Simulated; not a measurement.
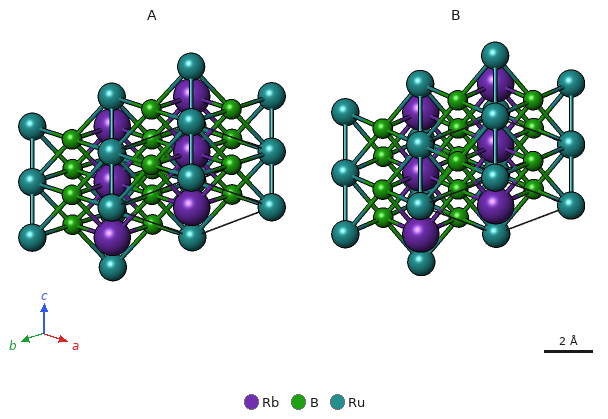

Two geometries of a crystal of RbB2Ru (a generated structure, set up in P4/mmm) (coarse preliminary run), drawn at one scale. One is the start of a relaxation, the other its converged end. The picture is a ball-and-stick view of the cell of the calculation, repeated 1 × 2 × 2 with one cell outlined, seen from a free direction.

These are results of DFT PBE, scalar-relativistic, plane waves, PAW, not measurements. (plane-wave cutoff 420 eV; k-point mesh 4 × 4 × 6; occupations gaussian; smearing width 0.1 eV; no spin polarisation; cell and atoms relaxed; force threshold 0.04 eV/Å; at most 70 steps)

> Which geometry has the lower energy?

Structure B is the relaxed one. After 4 accepted moves (6 points after the start) the energy has fallen by 44.7 meV per atom. All forces vanish by symmetry, so only the cell relaxes. The pressure goes from 0.83 to 0.05 GPa. The line search rejected the trial step at point 3 of the run. The SCF was repeated once at an unchanged geometry on a basis and grid sized afresh for the cell, which shifted the energy by 0.4 meV per atom at most. No atom moves by more than 0.005 Å relative to the cell. The drawn cell changes as follows: a = b 4.808 → 4.534 Å (−5.7 %), c 2.541 → 2.793 Å (+9.9 %); the volume changes by −2.2 %. Some distances before and after: Ru–Ru 2.541 → 2.793 Å, Rb–Rb 2.541 → 2.793 Å, Rb–Ru 3.400 → 3.206 Å, B–Rb 2.719 → 2.663 Å. The space group stays P4/mmm (No. 123). Cost: 12 s on 1 thread of Arm Neoverse V2 (shared host), peak memory 0.33 GiB.

Limits of the set-up: the k-point mesh is coarse for a cell with partly filled bands.
